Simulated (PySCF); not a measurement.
## CH$_{5}$B: one change and its effect

System: CH$_{5}$B, SMILES BC.
Method of the first run: TDDFT PBE0/aug-cc-pVDZ, vertical, gas phase, core orbitals frozen in the response (PySCF 2.14.0).

The geometry comes from this level: PBE0-D3(BJ)/def2-SVP. Text and figures count atoms from 1; the logs count them from 0 in places.

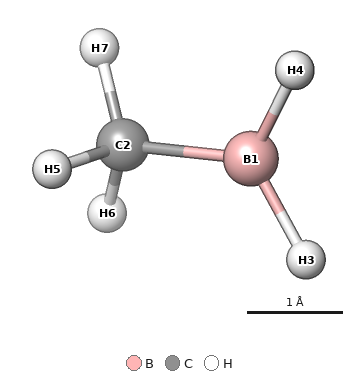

Fig. 1: The structure as given in the input (ball-and-stick view, seen at a tilt; atoms are numbered from 1 in the order of the input). Bond lengths as drawn: B–C 1.55 Å, B–H 1.21 Å and C–H 1.10 to 1.11 Å.

The input, the first run:
```
{"job": {"kind": "uv", "xc": "PBE0", "basis": "aug-cc-pVDZ"}, "charge": 0, "multiplicity": 1}
B      0.890069     0.065949    -0.029259
C     -0.653446    -0.092235    -0.092872
H      1.607233    -0.879696     0.216477
H      1.406312     1.155701    -0.149345
H     -0.955452     0.083035     0.963548
H     -1.018456    -1.097582    -0.347255
H     -1.177731     0.672619    -0.684014
```

The first line tells a small driver script what to run in PySCF; the rest is the geometry in Å.

Command:
```bash
OMP_NUM_THREADS=1 python <driver script> task.json out
```

Hardware: 1 CPU thread, shared host.

Output (the first run):
```
coarse grid: 5272 points
cycle   1  E = -65.8210741535  dE = -1.382e-01  |g| = 2.839e-01  |ddm| = 5.435e+00
cycle   2  E = -65.8194516694  dE =  1.622e-03  |g| = 2.971e-01  |ddm| = 1.154e+00
cycle   3  E = -65.8433735223  dE = -2.392e-02  |g| = 1.352e-02  |ddm| = 5.178e-01
cycle   4  E = -65.8434287080  dE = -5.519e-05  |g| = 4.743e-03  |ddm| = 4.697e-02
cycle   5  E = -65.8434366790  dE = -7.971e-06  |g| = 1.013e-03  |ddm| = 1.529e-02
final grid: 49280 points
cycle   6  E = -65.8477844403  dE = -9.299e-06  |g| = 4.828e-03  |ddm| = 6.420e-02
cycle   7  E = -65.8477829976  dE =  1.443e-06  |g| = 5.424e-03  |ddm| = 1.867e-02
cycle   8  E = -65.8477907355  dE = -7.738e-06  |g| = 1.129e-04  |ddm| = 9.332e-03
cycle   9  E = -65.8477907394  dE = -3.890e-09  |g| = 3.673e-05  |ddm| = 4.532e-04
cycle  10  E = -65.8477907399  dE = -4.513e-10  |g| = 8.369e-06  |ddm| = 1.206e-04
converged SCF energy = -65.8477907399

Static polarisability (au): isotropic 30.290, principal 25.875 30.249 34.745

Singlet excitations
state   eV       nm        f      main configurations
  1   5.7678    215.0   0.00024   H->L 0.99
  2   6.2196    199.3   0.00197   H-1->L 0.98
  3   7.9948    155.1   0.00299   H->L+1 0.98
  4   8.4814    146.2   0.02492   H-1->L+1 0.98
  5   8.6700    143.0   0.06563   H->L+3 0.96
  6   8.7151    142.3   0.09583   H->L+2 0.75, H-2->L 0.23
  7   8.7616    141.5   0.00147   H-3->L 0.95
  8   8.8681    139.8   0.00012   H->L+4 0.93
  9   8.8913    139.4   0.04082   H-2->L 0.72, H->L+2 0.24
 10   9.2092    134.6   0.03124   H-1->L+2 0.97

Triplet excitations (Tamm-Dancoff, eV): 5.0288 5.5115 7.8570 7.8810
```

The second run used a changed input.

The two runs side by side:

```csv
quantity,the first run,the second run
outcome,converged,converged
total energy (hartree),−65.847791,−65.843195
HOMO (eV),−8.94,−8.97
LUMO (eV),−1.25,−1.17
dipole moment (D),0.71,0.72
lowest excitation (eV),5.77,5.87
SCF iterations,10,10
strongest computed line (eV),8.72,9.49
basis functions,91,46
wall time (shared host),2.4 s,1.3 s
```

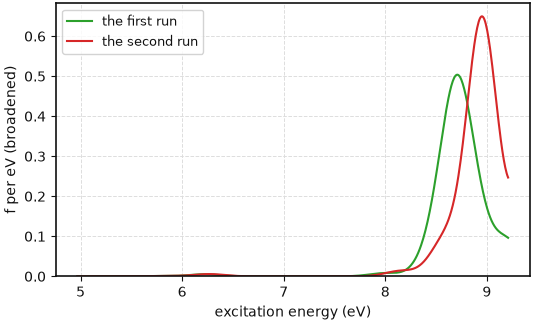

Fig. 2: Absorption of the two runs from their computed states, each broadened by a Gaussian of 0.35 eV full width; the range ends where the shorter list of states ends.

Which change of the input explains these differences?

The change (lines with − go, lines with + come):
```diff
-"basis": "aug-cc-pVDZ"
+"basis": "6-31+G*"
```

The total energy of the second run is 2.9 kcal/mol higher, which measures the change of settings and not a stability. The LUMO goes from −1.25 to −1.17 eV. The lowest excitation goes from 5.77 to 5.87 eV. The strongest computed line goes from 8.72 to 9.49 eV (the strongest in each run, whichever transition that is). The number of SCF iterations is the same. The basis functions go from 91 to 46.

Output (the second run):
```
coarse grid: 5272 points
cycle   1  E = -65.8349501216  dE = -1.463e-01  |g| = 2.895e-01  |ddm| = 1.892e+00
cycle   2  E = -65.8334608371  dE =  1.489e-03  |g| = 3.010e-01  |ddm| = 4.814e-01
cycle   3  E = -65.8580494049  dE = -2.459e-02  |g| = 1.389e-02  |ddm| = 2.478e-01
cycle   4  E = -65.8581058393  dE = -5.643e-05  |g| = 5.242e-03  |ddm| = 2.402e-02
cycle   5  E = -65.8581151841  dE = -9.345e-06  |g| = 8.099e-04  |ddm| = 6.266e-03
final grid: 49280 points
cycle   6  E = -65.8431884656  dE = -7.134e-06  |g| = 4.749e-03  |ddm| = 1.061e-02
cycle   7  E = -65.8431871685  dE =  1.297e-06  |g| = 5.346e-03  |ddm| = 8.193e-03
cycle   8  E = -65.8431947209  dE = -7.552e-06  |g| = 1.350e-04  |ddm| = 4.115e-03
cycle   9  E = -65.8431947266  dE = -5.700e-09  |g| = 3.988e-05  |ddm| = 1.796e-04
cycle  10  E = -65.8431947271  dE = -4.932e-10  |g| = 7.072e-06  |ddm| = 4.354e-05
converged SCF energy = -65.8431947271

Static polarisability (au): isotropic 26.341, principal 20.243 27.427 31.353

Singlet excitations
state   eV       nm        f      main configurations
  1   5.8658    211.4   0.00041   H->L 0.98
  2   6.2679    197.8   0.00210   H-1->L 0.98
  3   8.1522    152.1   0.00501   H->L+1 0.99
  4   8.5900    144.3   0.03294   H-1->L+1 0.98
  5   8.8808    139.6   0.00102   H-3->L 0.98
  6   8.9458    138.6   0.16052   H-2->L 0.81, H->L+3 0.16
  7   8.9662    138.3   0.07816   H->L+2 0.98
  8   9.2555    134.0   0.00789   H->L+3 0.82, H-2->L 0.15
  9   9.3964    131.9   0.00077   H->L+4 0.98
 10   9.4926    130.6   0.18529   H-1->L+2 0.98

Triplet excitations (Tamm-Dancoff, eV): 5.1762 5.5856 8.0119 8.0233
```

Hardware for the timed runs behind this: one thread of Intel Xeon Platinum 8488C. The machines were shared with other jobs.
